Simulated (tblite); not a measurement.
**Run report: C$_{3}$H$_{4}$ClSi, nudged elastic band**

C$_{3}$H$_{4}$ClSi, multiplicity 2, SMILES [C]#C[SiH](C)Cl, computed with GFN1-xTB, R-SCC (tblite 0.8.0).

The geometry comes from this level: GFN2-xTB.

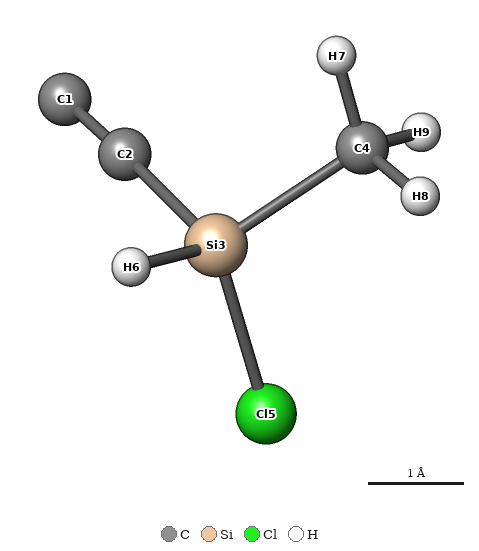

*The structure as given in the input (ball-and-stick view, seen at a tilt; atoms are numbered from 1 in the order of the input).*

Key numbers:

| quantity | value |
| --- | --- |
| outcome | converged |
| hardware | 1 thread of AMD EPYC (Zen 3), 189 GiB of memory available, shared host |
| wall time | 3.6 s |
| peak memory | 0.098 GiB |

Remarks:

The record of the run, not the program, notes: no spin polarisation.

Input file (job.py):
```python
import json
import numpy as np
from ase.io import read
from tblite.ase import TBLite
from ase.units import kJ, mol as mol_
from ase.units import Debye
from ase.optimize import BFGS
from ase.mep import NEB

molecule = read("geom.xyz")
start = molecule.get_positions()

molecule.calc = TBLite(method="GFN1-xTB", multiplicity=2, accuracy=0.1, verbosity=0)
BFGS(molecule, logfile=None).run(fmax=0.01, steps=300)
end = molecule.copy()
ids, moving = [7, 3, 2, 4], [0, 1, 4, 5]
end.rotate_dihedral(*ids, 120, indices=moving)
end.calc = TBLite(method="GFN1-xTB", multiplicity=2, accuracy=0.1, verbosity=0)
BFGS(end, logfile=None).run(fmax=0.01, steps=300)
print(f"dihedral: start {molecule.get_dihedral(*ids):.1f}, end {end.get_dihedral(*ids):.1f} degrees")
images = [molecule]
span = (end.get_dihedral(*ids) - molecule.get_dihedral(*ids)) % 360
for n in range(1, 10):
    im = molecule.copy()
    im.rotate_dihedral(*ids, span * n / 10, indices=moving)
    im.calc = TBLite(
    method="GFN1-xTB",
    charge=0,
    multiplicity=2,
    accuracy=0.1,
    verbosity=0,
)
    images.append(im)
images.append(end)
neb = NEB(images, k=0.1, climb=True, method="eb", remove_rotation_and_translation=True)
opt = BFGS(neb, logfile="-")
done = opt.run(fmax=0.03, steps=100)
e = np.array([im.get_potential_energy() for im in images])
print("converged:", done)
print("image  dihedral   E - E(start)/(kJ/mol)")
for n, im in enumerate(images):
    print(f"{n:4d} {im.get_dihedral(*ids):9.1f} {(e[n] - e[0]) / (kJ / mol_):14.5f}")
print(f"barrier forward {(e.max() - e[0]) / (kJ / mol_):.5f}, backward {(e.max() - e[-1]) / (kJ / mol_):.5f} kJ/mol")
json.dump(dict(energy=molecule.get_potential_energy(), forces=molecule.get_forces().tolist(), dipole=molecule.get_dipole_moment().tolist(), charges=molecule.get_charges().tolist(),
               symbols=molecule.get_chemical_symbols(), start=start.tolist(), final=molecule.positions.tolist(), success=bool(done), scan_energies=e.tolist(), frames=[im.positions.tolist() for im in images]), open("results.json", "w"))
```

File geom.xyz:
```
9

C      2.701470    -1.364980    -0.020750
C      1.780680    -0.597900    -0.056630
Si     0.377970     0.635360    -0.154710
C     -1.212770    -0.289460     0.316900
Cl     0.271430     1.302890    -2.060630
H      0.703700     1.748960     0.735900
H     -1.150440    -0.687020     1.325100
H     -2.072150     0.374290     0.271240
H     -1.399900    -1.122150    -0.356410
```

Command:
```bash
python job.py
```

Log:
```
dihedral: start 299.7, end 59.1 degrees
      Step     Time          Energy          fmax
BFGS:    0 18:11:09     -394.649195        0.148060
BFGS:    1 18:11:09     -394.649567        0.057019
BFGS:    2 18:11:09     -394.649846        0.063886
BFGS:    3 18:11:09     -394.650184        0.120389
BFGS:    4 18:11:09     -394.650486        0.081811
BFGS:    5 18:11:10     -394.650679        0.043622
BFGS:    6 18:11:10     -394.650779        0.028537
converged: True
image  dihedral   E - E(start)/(kJ/mol)
   0     299.7        0.00000
   1     311.6        0.46622
   2     323.4        1.61870
   3     335.2        3.02332
   4     347.0        4.15023
   5     358.8        4.57263
   6      10.7        4.13001
   7      22.6        2.99065
   8      34.5        1.58763
   9      46.5        0.45260
  10      59.1        0.00695
barrier forward 4.57263, backward 4.56568 kJ/mol
```

The last band as extended XYZ (Å, eV, eV/Å):
```
9
Properties=species:S:1:pos:R:3 image=0 energy=-394.69817
C     2.7136   -1.3617    0.0013
C     1.7921   -0.5839   -0.0671
Si    0.3958    0.6260   -0.1889
C    -1.2018   -0.2839    0.3173
Cl    0.2800    1.3354   -2.0614
H     0.6928    1.7127    0.7242
H    -1.1642   -0.6879    1.3339
H    -2.0773    0.3743    0.2804
H    -1.4311   -1.1309   -0.3397
9
Properties=species:S:1:pos:R:3 image=1 energy=-394.69334
C     2.7012   -1.3849   -0.0754
C     1.7863   -0.5968   -0.1048
Si    0.3996    0.6294   -0.1706
C    -1.2022   -0.2829    0.3202
Cl    0.2719    1.4009   -2.0177
H     0.7177    1.6827    0.7742
H    -1.2405   -0.5409    1.3834
H    -2.0964    0.3166    0.1158
H    -1.3375   -1.2242   -0.2251
9
Properties=species:S:1:pos:R:3 image=2 energy=-394.68140
C     2.6869   -1.4058   -0.1519
C     1.7806   -0.6073   -0.1433
Si    0.4041    0.6325   -0.1528
C    -1.2027   -0.2830    0.3224
Cl    0.2656    1.4662   -1.9723
H     0.7432    1.6514    0.8226
H    -1.3272   -0.3929    1.4045
H    -2.0971    0.2363   -0.0395
H    -1.2532   -1.2973   -0.0896
9
Properties=species:S:1:pos:R:3 image=3 energy=-394.66684
C     2.6718   -1.4239   -0.2278
C     1.7747   -0.6164   -0.1830
Si    0.4088    0.6350   -0.1356
C    -1.2032   -0.2837    0.3243
Cl    0.2603    1.5307   -1.9248
H     0.7694    1.6179    0.8694
H    -1.4212   -0.2478    1.3967
H    -2.0799    0.1357   -0.1813
H    -1.1808   -1.3474    0.0621
9
Properties=species:S:1:pos:R:3 image=4 energy=-394.65516
C     2.6560   -1.4392   -0.3029
C     1.7679   -0.6243   -0.2237
Si    0.4136    0.6365   -0.1188
C    -1.2030   -0.2850    0.3263
Cl    0.2555    1.5941   -1.8752
H     0.7954    1.5818    0.9147
H    -1.5186   -0.1092    1.3602
H    -2.0450    0.0181   -0.3055
H    -1.1217   -1.3728    0.2249
9
Properties=species:S:1:pos:R:3 image=5 energy=-394.65078
C     2.6393   -1.4516   -0.3776
C     1.7597   -0.6315   -0.2649
Si    0.4181    0.6370   -0.1023
C    -1.2020   -0.2865    0.3288
Cl    0.2507    1.6557   -1.8232
H     0.8203    1.5430    0.9585
H    -1.6160    0.0193    1.2957
H    -1.9930   -0.1128   -0.4088
H    -1.0772   -1.3727    0.3938
9
Properties=species:S:1:pos:R:3 image=6 energy=-394.65537
C     2.6216   -1.4611   -0.4525
C     1.7499   -0.6379   -0.3060
Si    0.4224    0.6365   -0.0859
C    -1.1999   -0.2878    0.3320
Cl    0.2459    1.7149   -1.7690
H     0.8439    1.5017    1.0009
H    -1.7100    0.1341    1.2049
H    -1.9257   -0.2533   -0.4880
H    -1.0479   -1.3472    0.5636
9
Properties=species:S:1:pos:R:3 image=7 energy=-394.66717
C     2.6026   -1.4678   -0.5281
C     1.7386   -0.6434   -0.3466
Si    0.4264    0.6352   -0.0695
C    -1.1974   -0.2885    0.3359
Cl    0.2416    1.7716   -1.7127
H     0.8663    1.4583    1.0419
H    -1.7976    0.2318    1.0903
H    -1.8456   -0.3999   -0.5406
H    -1.0350   -1.2973    0.7294
9
Properties=species:S:1:pos:R:3 image=8 energy=-394.68172
C     2.5825   -1.4715   -0.6048
C     1.7266   -0.6478   -0.3863
Si    0.4304    0.6332   -0.0529
C    -1.1948   -0.2888    0.3400
Cl    0.2385    1.8257   -1.6545
H     0.8881    1.4136    1.0814
H    -1.8761    0.3093    0.9551
H    -1.7562   -0.5490   -0.5647
H    -1.0391   -1.2246    0.8866
9
Properties=species:S:1:pos:R:3 image=9 energy=-394.69348
C     2.5614   -1.4725   -0.6825
C     1.7145   -0.6506   -0.4253
Si    0.4348    0.6309   -0.0360
C    -1.1929   -0.2888    0.3441
Cl    0.2373    1.8775   -1.5948
H     0.9103    1.3679    1.1193
H    -1.9433    0.3639    0.8034
H    -1.6615   -0.6969   -0.5589
H    -1.0606   -1.1313    1.0307
9
Properties=species:S:1:pos:R:3 image=10 energy=-394.69810
C     2.5395   -1.4702   -0.7643
C     1.7039   -0.6508   -0.4657
Si    0.4404    0.6268   -0.0182
C    -1.1916   -0.2893    0.3471
Cl    0.2372    1.9296   -1.5291
H     0.9335    1.3195    1.1560
H    -1.9963    0.3979    0.6324
H    -1.5624   -0.8486   -0.5198
H    -1.1043   -1.0149    1.1617
```
